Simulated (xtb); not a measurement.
# CH5AlBr− (SMILES [CH3][AlH2-][Br]) at GFN2-xTB

What is the energy change on altering one bond length of CH5AlBr− at GFN2-xTB? 

The results are computed with xtb 6.7.1.

1 further run of the same task is left out (set aside as unsound or not needed).

## Step 1: The structure to begin with

CH5AlBr− has 8 atoms, charge -1, and is taken as a singlet. SMILES: `[CH3][AlH2-][Br]`. Geometry: a GFN2-xTB relaxation, a rough one for these elements and not checked as a minimum.

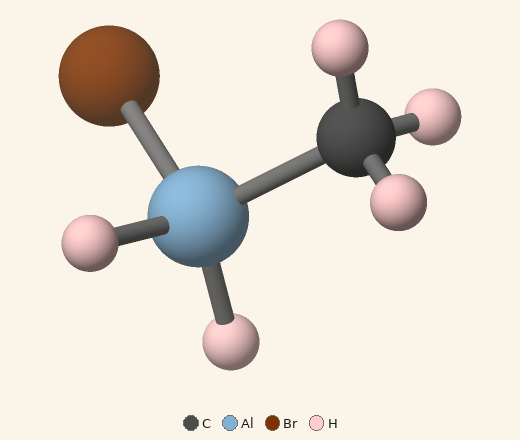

Viewed from a chosen angle; carbon dark grey, aluminium light blue, bromine brown, hydrogen pink.

## Step 2: Energy and gradient at GFN2-xTB

Input file .CHRG:

```
-1
```

Input file .UHF:

```
0
```

Input file coord:

```
$coord
     -1.111952646252      1.715568964980     -0.428041864489  c
      0.815870357046     -1.571534039761      0.075796914859  al
      3.147206579735     -1.360546117947      3.772309084500  br
      0.071696209168      3.420272004744     -0.568259542936  h
     -2.505323306984      2.133916534450      1.059626129861  h
     -2.201360859838      1.657724448305     -2.197052284274  h
      2.826652337215     -2.062806140380     -2.128190664292  h
     -1.042750875568     -3.932595654391      0.413831124032  h
$end
```

The run is started by

```sh
$ xtb coord --json --grad --gfn2 > run.log
```

Log:

```text
* xtb version 6.7.1
[...]
          :  # basis functions                  29          :
[...]
          :  # electrons                        20          :
[...]
          :  Hamiltonian                  GFN2-xTB          :
[...]
          :  net charge                         -1          :
          :  unpaired electrons                  0          :
[...]
   *** convergence criteria satisfied after 14 iterations ***
[...]
         ::                     SUMMARY                     ::
         :::::::::::::::::::::::::::::::::::::::::::::::::::::
         :: total energy             -10.161732034155 Eh    ::
         :: gradient norm              0.000797056380 Eh/a0 ::
         :: HOMO-LUMO gap              6.743566694316 eV    ::
         ::.................................................::
         :: SCC energy               -10.232455262020 Eh    ::
         :: -> isotropic ES            0.141455111715 Eh    ::
         :: -> anisotropic ES         -0.008312760884 Eh    ::
         :: -> anisotropic XC         -0.024822151988 Eh    ::
         :: -> dispersion             -0.006218661050 Eh    ::
         :: repulsion energy           0.070723227864 Eh    ::
         :: add. restraining           0.000000000000 Eh    ::
         :: total charge              -1.000000000000 e     ::
         :::::::::::::::::::::::::::::::::::::::::::::::::::::
[...]
        10        2.0000           -0.2075965              -5.6490 (HOMO)
        11                          0.0402250               1.0946 (LUMO)
[...]
     #   Z          covCN         q      C6AA      α(0)
     1   6 c        3.599    -0.192    24.961     7.228
     2  13 al       3.353     0.312    94.636    19.823
     3  35 br       0.790    -0.416   196.459    22.598
     4   1 h        0.923    -0.024     3.520     2.934
     5   1 h        0.923    -0.025     3.524     2.936
     6   1 h        0.923    -0.045     3.969     3.116
     7   1 h        0.866    -0.305    23.603     7.609
     8   1 h        0.866    -0.305    23.554     7.601
[...]
     #   Z sym  total        # sym  WBO       # sym  WBO       # sym  WBO
 ---------------------------------------------------------------------------
     1   6 c    3.810 --     6 h    0.954     4 h    0.949     5 h    0.948
                             2 al   0.880
     2  13 al   3.641 --     3 br   0.960     1 c    0.880     8 h    0.831
                             7 h    0.830
     3  35 br   1.019 --     2 al   0.960
     4   1 h    0.999 --     1 c    0.949
     5   1 h    0.999 --     1 c    0.948
     6   1 h    0.998 --     1 c    0.954
     7   1 h    0.907 --     2 al   0.830
     8   1 h    0.907 --     2 al   0.831
 ---------------------------------------------------------------------------
[...]
molecular dipole:
                 x           y           z       tot (Debye)
 q only:       -1.227       1.364      -0.853
   full:       -2.257       1.562      -2.269       9.052
molecular quadrupole (traceless):
[...]
          | TOTAL ENERGY              -10.161732034155 Eh   |
          | GRADIENT NORM               0.000797056380 Eh/α |
          | HOMO-LUMO GAP               6.743566694316 eV   |
           -------------------------------------------------
[...]
```

Standard error:

```text
normal termination of xtb
```

Run time: 0.043 s. Hardware: 1 thread of Intel Xeon Platinum 8488C (Sapphire Rapids), shared host.

## Step 3: The distorted shape, same level

Input file input.xyz:

```xyz
8

C      0.001463     0.730733    -0.856313
Al     1.021623    -1.008727    -0.589693
Br     2.255313    -0.897077     1.366417
H      0.627823     1.632823    -0.930513
H     -1.325760     1.129220     0.560730
H     -0.575027     0.700123    -1.792433
H      2.085683    -1.268697    -1.755993
H      0.038083    -2.258147    -0.410813
```

The run is started by

```sh
$ xtb --gfn2 --chrg -1 --grad -P 1 -- input.xyz | tee input.out
```

Log, cut to the lines that bear on the results:

```text
* xtb version 6.7.1
[...]
          :  # basis functions                  29          :
[...]
          :  # electrons                        20          :
[...]
          :  Hamiltonian                  GFN2-xTB          :
[...]
          :  net charge                         -1          :
          :  unpaired electrons                  0          :
[...]
   *** convergence criteria satisfied after 16 iterations ***
[...]
         ::                     SUMMARY                     ::
         :::::::::::::::::::::::::::::::::::::::::::::::::::::
         :: total energy             -10.061963892525 Eh    ::
         :: gradient norm              0.066660098555 Eh/a0 ::
         :: HOMO-LUMO gap              2.559796142441 eV    ::
         ::.................................................::
         :: SCC energy               -10.116895083549 Eh    ::
         :: -> isotropic ES            0.133328876941 Eh    ::
         :: -> anisotropic ES         -0.006823662168 Eh    ::
         :: -> anisotropic XC         -0.023219992043 Eh    ::
         :: -> dispersion             -0.006911194006 Eh    ::
         :: repulsion energy           0.054931191024 Eh    ::
         :: add. restraining           0.000000000000 Eh    ::
         :: total charge              -1.000000000000 e     ::
         :::::::::::::::::::::::::::::::::::::::::::::::::::::
[...]
        10        2.0000           -0.2301634              -6.2631 (HOMO)
        11                         -0.1360926              -3.7033 (LUMO)
[...]
molecular dipole:
                 x           y           z       tot (Debye)
 q only:       -1.706       1.437      -0.261
   full:       -2.796       1.717      -1.693       9.386
molecular quadrupole (traceless):
[...]
          | TOTAL ENERGY              -10.061963892525 Eh   |
          | GRADIENT NORM               0.066660098555 Eh/α |
          | HOMO-LUMO GAP               2.559796142441 eV   |
           -------------------------------------------------
[...]
```

Standard error:

```text
normal termination of xtb
```

Wall time 0.043 s (1 thread of Intel Xeon Platinum 8488C (Sapphire Rapids), shared host).

## Step 4: Results

Level: GFN2-xTB.

| quantity | value |
| --- | --- |
| first shape: total energy | -10.16173 Eh |
| first shape: HOMO energy | -5.65 eV |
| first shape: LUMO energy | 1.09 eV |
| first shape: HOMO–LUMO gap | 6.74 eV |
| first shape: dispersion energy | -16.33 kJ/mol |
| first shape: largest force on an atom | 0.025 eV/Å |
| first shape: mean polarisability (D4 model) | 73.8 bohr³ |
| distorted shape: total energy | -10.06196 Eh |
| distorted shape: HOMO energy | -6.26 eV |
| distorted shape: LUMO energy | -3.70 eV |
| distorted shape: HOMO–LUMO gap | 2.56 eV |
| distorted shape: dispersion energy | -18.15 kJ/mol |
| distorted shape: largest force on an atom | 2.956 eV/Å |
| distorted shape: mean polarisability (D4 model) | 80.7 bohr³ |
| energy change with the C1–H5 bond stretched from 1.101 to 1.982 Å | 2.715 eV |

In words: With the C1–H5 bond stretched from 1.101 to 1.982 Å the energy rises by 2.71 eV (262 kJ/mol). Mulliken charges (distorted shape) run from -0.41 on Br3 to +0.30 on Al2.
